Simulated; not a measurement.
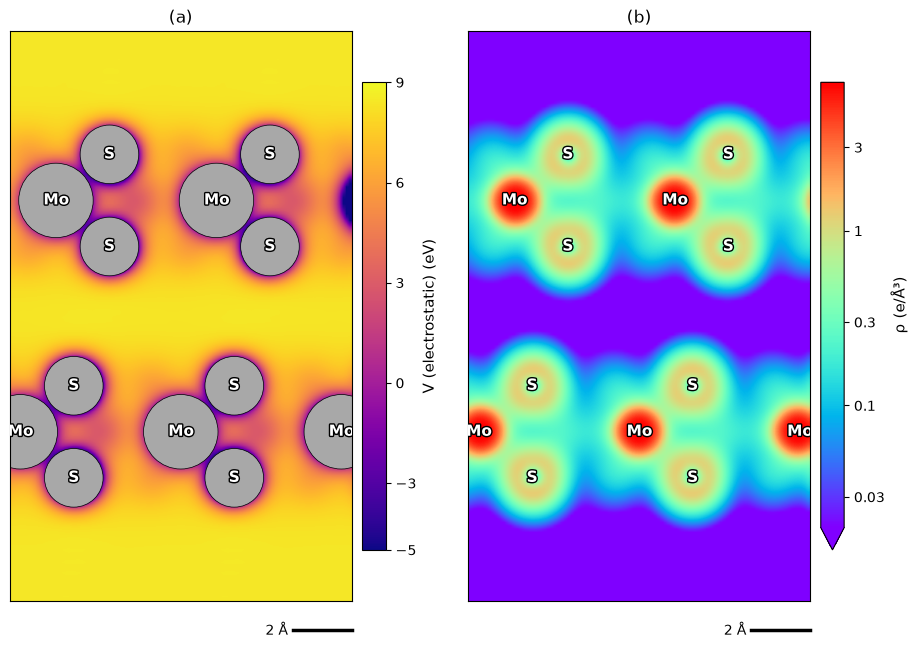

The picture shows: MoS$_{2}$ (slab). (a) electrostatic potential (local pseudopotential plus Hartree) felt by an electron; (b) valence pseudo-density on the (110) plane of the calculation cell, a cut from vacuum to vacuum. Grey discs cover the atomic cores in the potential map.

A point of a scan over the structure, not its minimum; computed without spin polarisation; PAW files of the earlier set (soft_1).

Method: DFT PBE+D3(BJ), scalar-relativistic, plane waves, PAW.

Question: What does the map show?

Answer:
- The section cuts through Mo and S sites.
- Mo–S (2.40 Å): the density is about 0.61 e/Å³ at the midpoint.
- The density dies away to nearly zero in the vacuum.
- Outside the cores the potential energy rises away from the atoms and is highest in the vacuum; its zero is arbitrary.

The PBE+D3(BJ) single point behind this (6 atoms in its input) needed 28 s of wall time on 2 threads of Intel Xeon at 2.5 GHz (Skylake/Cascade Lake), with a peak memory of 0.49 GiB. The host was shared, so the time is rough. The program was a development build.
